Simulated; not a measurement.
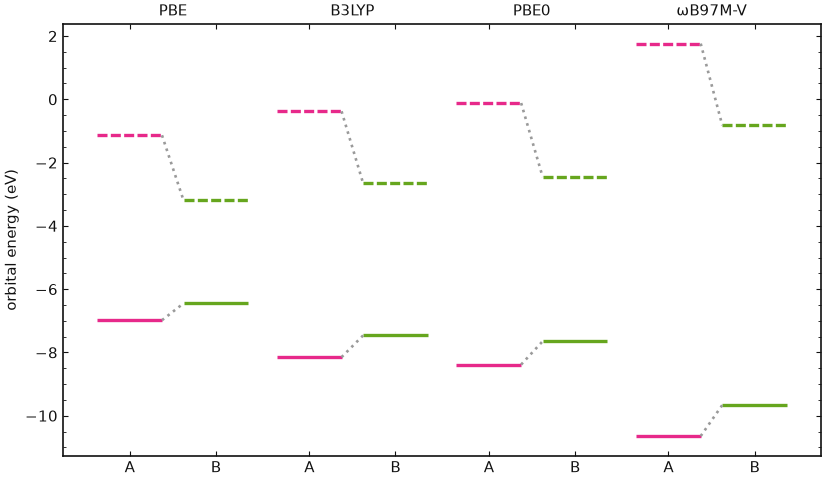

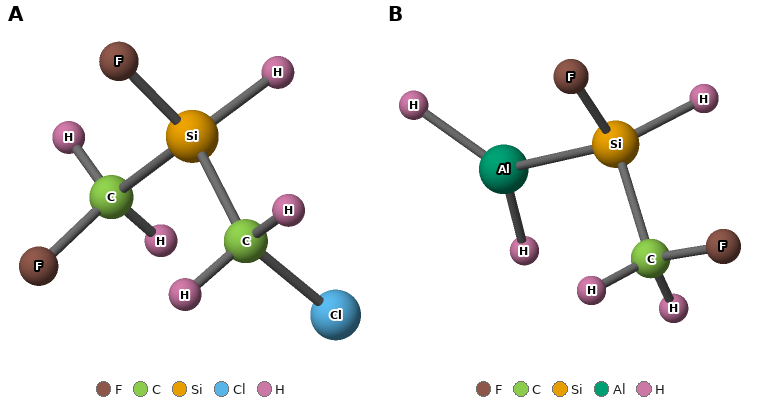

One change: A, C₂H₅ClF₂Si (SMILES FC[Si@@H](F)CCl), becomes B, CH₅AlF₂Si (SMILES FC[Si@H](F)[AlH2]). CH₂Cl (bound through C) on Si is replaced by AlH₂. HOMO (solid) and LUMO (dashed) computed in def2-TZVPP at PBE0-D4/def2-TZVP geometries, both minima by their frequencies, gas phase. Empty levels above zero depend strongly on the basis.

> What does the change do to HOMO and LUMO?

PBE: the HOMO rises by 0.53 eV, the LUMO falls by 2.06 eV, and the separation goes from 5.85 to 3.26 eV. B3LYP: the HOMO rises by 0.69 eV, the LUMO falls by 2.27 eV, and the separation goes from 7.77 to 4.81 eV. PBE0: the HOMO rises by 0.74 eV, the LUMO falls by 2.34 eV, and the separation goes from 8.27 to 5.19 eV. ωB97M-V: the HOMO rises by 0.98 eV, the LUMO falls by 2.58 eV, and the separation goes from 12.40 to 8.85 eV.

> Do the functionals agree on the effect?

They agree on the direction for both levels; the HOMO shift lies between 0.53 and 0.98 eV and the LUMO shift between −2.58 and −2.06 eV, while the separations themselves differ by up to 6.6 eV between functionals.

Note: one conformer of each flexible molecule.
